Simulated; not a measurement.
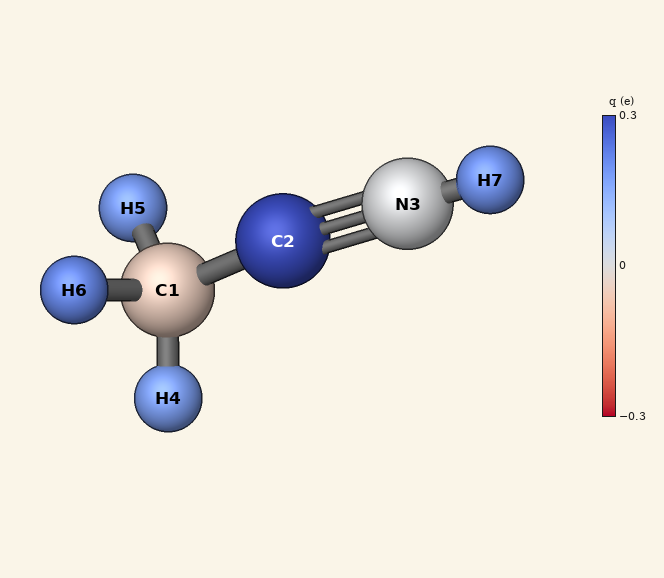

Atoms are coloured by their Mulliken charges. State: charge +1, singlet. Geometry: atoms displaced at random (about 0.1 Å) from a stationary point of GFN2-xTB. Properties computed with RKS PBE0-D4/def2-TZVPP.

List the Mulliken charges.

```
atom  value (e)
  C1      −0.05
  C2       0.30
  N3       0.00
  H4       0.17
  H5       0.18
  H6       0.21
  H7       0.19
```

Mulliken values depend strongly on the basis set and can even reverse the polarity of a bond.

Cost: the PBE0-D4/def2-TZVPP run behind this (7 atoms in its input) took 0.9 s of wall time on 4 threads (processor not recorded). The program was a development build.
